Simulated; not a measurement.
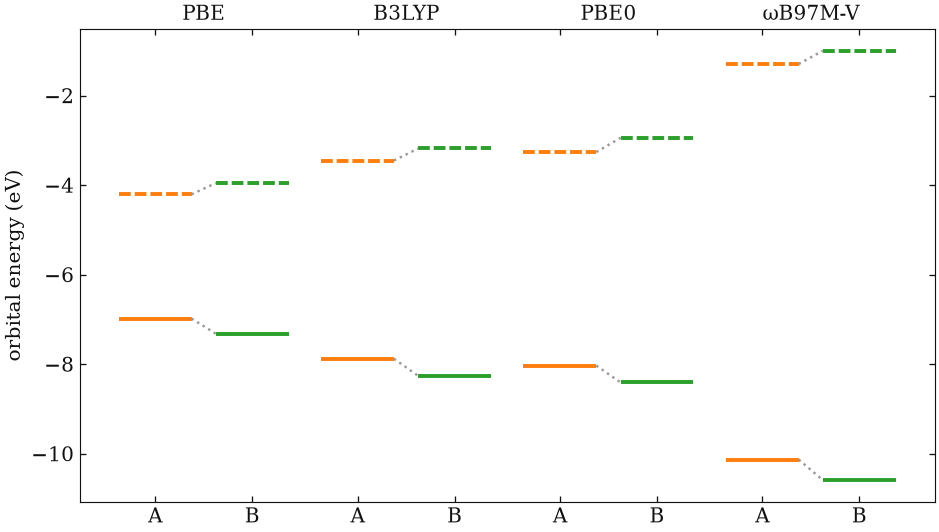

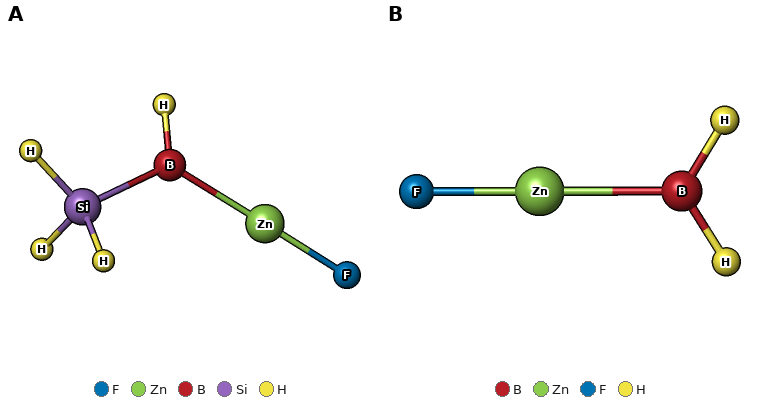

One change: A, ZnBSiH₄F (SMILES [F][Zn][BH][SiH3]), becomes B, ZnBH₂F (SMILES [BH2][Zn][F]). SiH₃ on B is replaced by H. HOMO (solid) and LUMO (dashed) computed in def2-TZVPP at PBE0-D4/def2-TZVP geometries, both minima by their frequencies, gas phase.

What does the change do to HOMO and LUMO?

Answer. PBE: the HOMO falls by 0.34 eV, the LUMO rises by 0.25 eV, and the separation goes from 2.78 to 3.37 eV. B3LYP: the HOMO falls by 0.38 eV, the LUMO rises by 0.27 eV, and the separation goes from 4.43 to 5.08 eV. PBE0: the HOMO falls by 0.38 eV, the LUMO rises by 0.32 eV, and the separation goes from 4.77 to 5.47 eV. ωB97M-V: the HOMO falls by 0.46 eV, the LUMO rises by 0.30 eV, and the separation goes from 8.84 to 9.60 eV.

Do the functionals agree on the effect?

Answer. They agree on the direction for both levels; the HOMO shift lies between −0.46 and −0.34 eV and the LUMO shift between 0.25 and 0.32 eV, while the separations themselves differ by up to 6.2 eV between functionals.

Known limits of this run: one conformer of each flexible molecule.
